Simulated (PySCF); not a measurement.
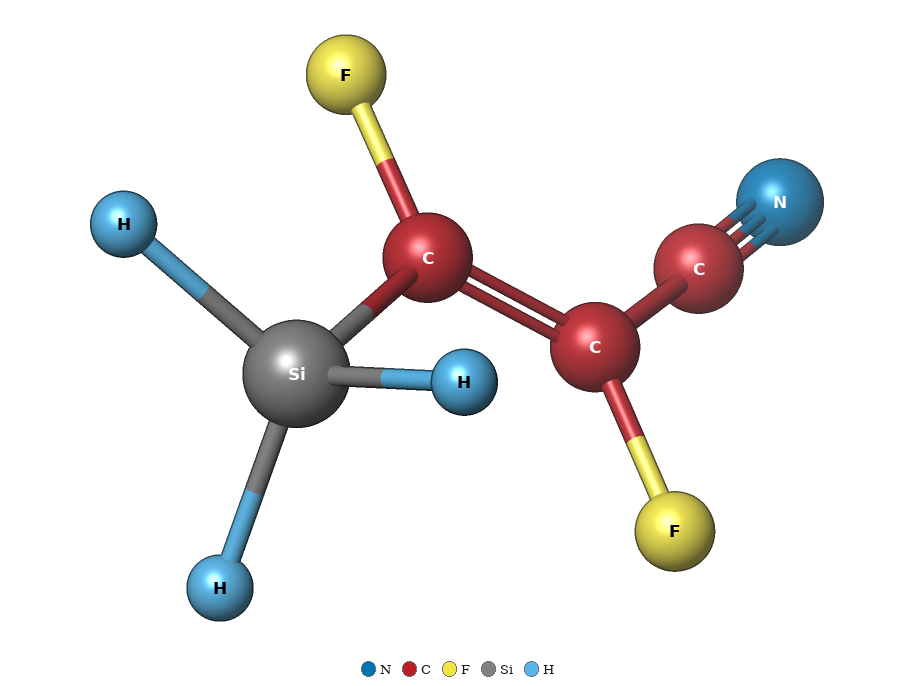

Computed geometry: GFN2-xTB optimisation. No frequency run is at hand to confirm it as a minimum. Method: ωB97X-D/def2-SVPD, gas phase (PySCF 2.14.0). Excitations: vertical, linear response.

Computed properties:

The species is C₃H₃F₂NSi (`N#C/C(F)=C(\F)[SiH3]`).
- dipole moment: 4.27 D
- HOMO energy (Kohn–Sham orbital): −10.03 eV
- LUMO energy (Kohn–Sham orbital): −0.37 eV
- HOMO–LUMO gap: 9.66 eV
- mean static polarisability: 70.7 bohr³
- lowest vertical singlet excitation: 5.82 eV
- its oscillator strength: 0.000
- brightest of the 8 lowest singlets: 5.84 eV
- its oscillator strength: 0.44

The geometry is semi-empirical. Around Si such bond lengths and angles can be off by a tenth of an ångström or more and by several degrees, and values that hang on the shape move with them.

The TDDFT wB97X-D/def2-SVPD run behind this (10 atoms in its input) took 29 s on one thread of Arm Neoverse V1, with a peak memory of 0.72 GiB. The host was shared with other jobs.
